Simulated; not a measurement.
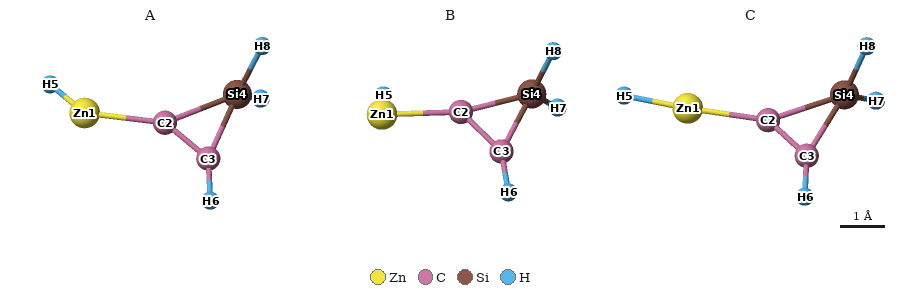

3 geometries from one relaxation of C2H4SiZn (coarse preliminary run), in shuffled order. A ball-and-stick model, seen at a tilt.

The start comes from a force field.

Computed with RKS PBE-D4/def2-SVP. (force threshold 0.03 eV/Å; at most 200 steps)

Put them in the order of the run, from the start to the converged end.

B, A, C. They are steps 0, 5, 12, at +360.4 kcal/mol, +10.5 kcal/mol relative to the last. The atom that moves furthest after the best rigid fit is H5 (1.38 Å). Largest moves by element: H 1.38 Å, Zn 0.36 Å, Si 0.30 Å, C 0.26 Å. Near-neighbour distances that change, for instance: Zn1–H5 0.833 → 1.544 Å, C3–Si4 1.651 → 1.825 Å, C2–Si4 1.703 → 1.876 Å, Zn1–C2 1.834 → 1.920 Å. Bond angles that change, for instance: C2–Zn1–H5 86.8° → 176.7°, Zn1–C2–Si4 167.0° → 149.1°, Zn1–C2–C3 129.7° → 144.3°. The energy falls by 360.4 kcal/mol in 12 geometry steps. The largest force component goes from 57 to 0.003 eV/Å. Cost: 15 s on 4 threads of Arm Neoverse V1, with other jobs on the host.
